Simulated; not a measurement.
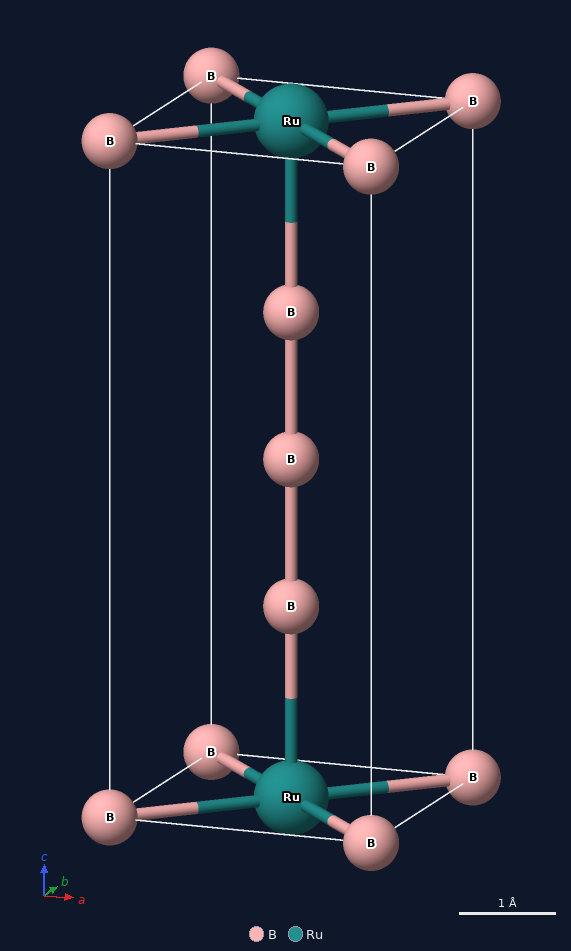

Ball-and-stick model, viewed slightly off an axis. Atoms at the boundary of the conventional unit cell (the box) are drawn once for each face, edge or corner they touch. Cell: a = 2.95 Å, b = 2.95 Å, c = 7.34 Å, α = 90.00°, β = 90.00°, γ = 90.00°.

The structure comes from a random cell made by a generator, so it need not be a real form of the compound. Earlier steps of the study, as a rule a relaxation of our own, may have changed the cell and positions, so they can lie some per cent off the listed ones. An electronic-structure calculation with the program was run on it.

Question: Describe the arrangement of the atoms.

Answer: The stoichiometry is B$_{4}$Ru. It belongs to space group P4/mmm (No. 123) and has a primitive tetragonal lattice. Content of the cell: 4 B, 1 Ru (Z = 1). Each Ru has six B in an octahedral arrangement at about 2.1 Å. B takes three kinds of site: 2h with one B and one Ru in a nearly linear arrangement (about 1.6 Å to B, 2.1 Å to Ru); 1a with four Ru in a square planar arrangement at about 2.1 Å; 1d with two B in a linear arrangement at about 1.6 Å. Not all metal-metal contacts are counted. The bonds build a three-dimensional framework.

The calculation: unnamed code, DFT PBE, scalar-relativistic, plane waves, PAW, with a kinetic-energy cutoff of 420 eV, k-point mesh 12×12×6, Gaussian smearing of 0.1 eV, no spin polarisation.

Question: What is the band gap, if any?

Answer: A metal: bands cross the Fermi level.

Question: What net charge does each kind of atom have (Bader)?

Answer: B -0.01 to +0.03 e; Ru 0.00 e.

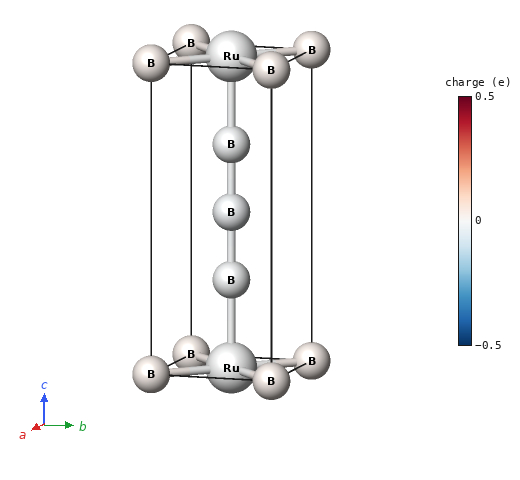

The atoms coloured by those charges. The run's cell of 5 atoms is drawn.

Question: Does this geometry sit at a stationary point of the energy?

Answer: Yes. All forces vanish to within 0.01 eV/Å. The pressure is 0.0 GPa, close to zero.
